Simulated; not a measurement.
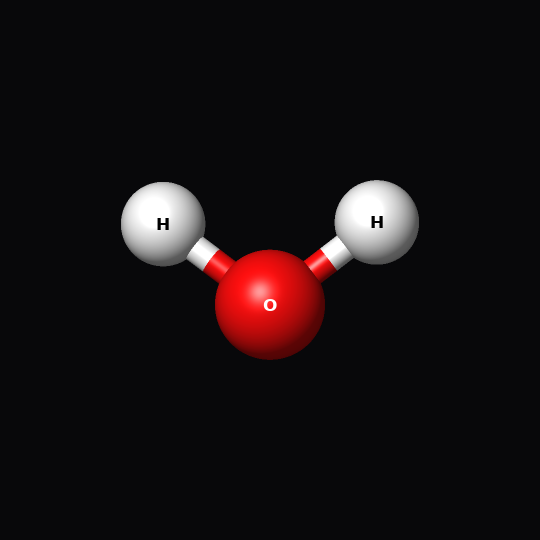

Computed geometry: PBE0-D4/def2-TZVP optimisation.

> Give the formula.

H2O, 3 atoms: 2 hydrogen and 1 oxygen.

> How many bonds of each kind are drawn?

2 O–H. Sticks follow a distance rule.

> Which point group does it belong to?

C2v.

More results for the same structure follow; atom numbers are the same in all pictures, views and colours differ.

Geometry

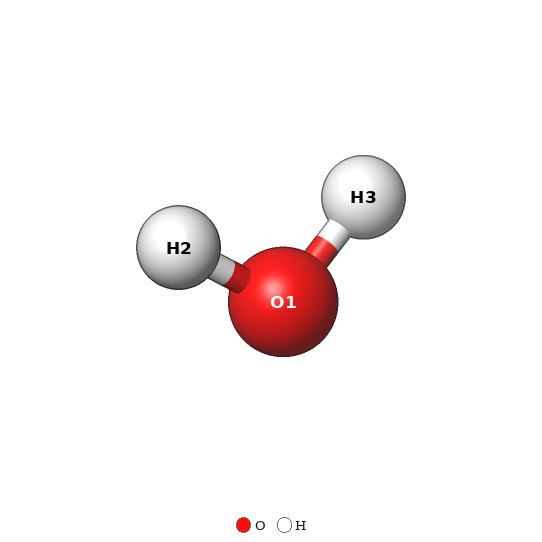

Numbered structure.

Estimate the angles H2–O1–H3.

| angle | degrees |
| --- | --- |
| H2–O1–H3 | 105.1 |

Dipole moment

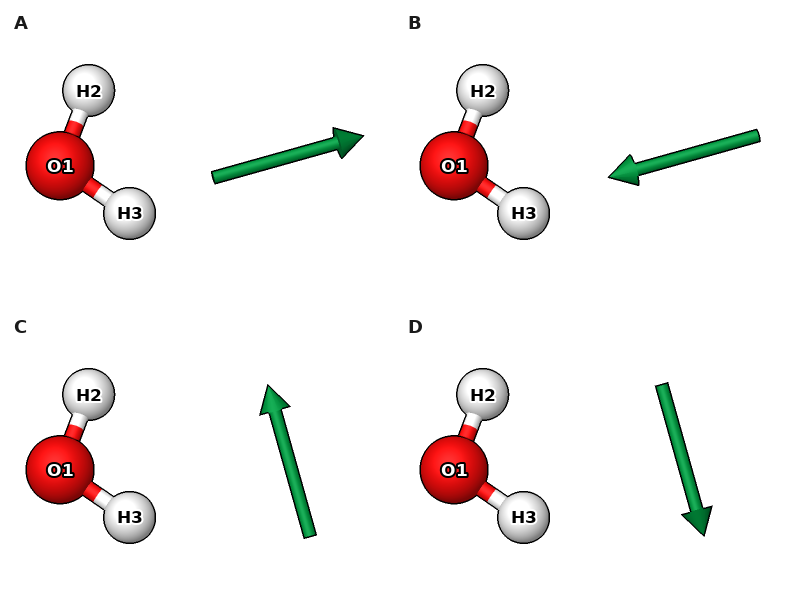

The same molecule four times, each with an arrow. Method: RKS PBE0-D4/def2-TZVP.

> Which arrow points along the dipole moment, from the negative to the positive end?

A. The dipole moment is 2.07 D; it points from the side of O1 to the side of H2, H3 (the outermost atoms at the two ends).

Electronic properties

Method: RKS PBE0-D4/def2-TZVPP.

Computed properties:

- HOMO energy (Kohn–Sham orbital): −8.90 eV
- LUMO energy (Kohn–Sham orbital): 0.85 eV
- HOMO–LUMO gap: 9.75 eV

Charges

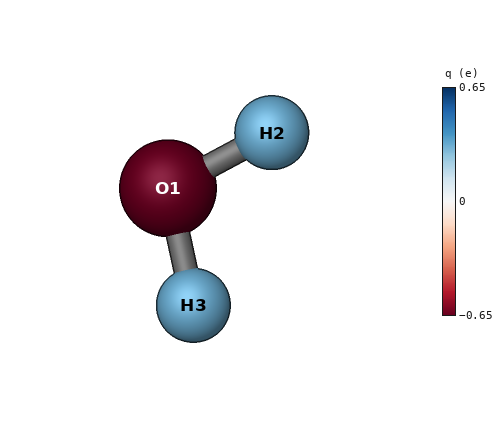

Atoms are coloured by their Mulliken charges. Properties computed with RKS PBE0-D4/def2-TZVP.

Give the Mulliken charges atom by atom.

```csv
atom,value (e)
O1,−0.65
H2,0.32
H3,0.32
```

Vibrations

Harmonic vibrations computed with RKS PBE0-D4/def2-TZVP at a stationary point of the same level.

> List the wavenumbers.

3 modes: 1623, 3852, 3959 cm⁻¹.

Mulliken values depend strongly on the basis set and can even reverse the polarity of a bond.

Wall times with 3 atoms in the input: PBE0-D4/def2-TZVPP, 0.15 s; PBE0-D4/def2-TZVP relaxation, 0.65 s; PBE0-D4/def2-TZVP vibrational analysis, 1.1 s. They ran on 4 threads of Arm Neoverse V1. Launch command: `dft run in.yaml --threads 4 --pin off --events-out ev --progress --plain --max-ram 9574MiB`. The times give a sense of scale, and aren't a controlled comparison. The hosts were shared, so the times are rough. The program was a development build.
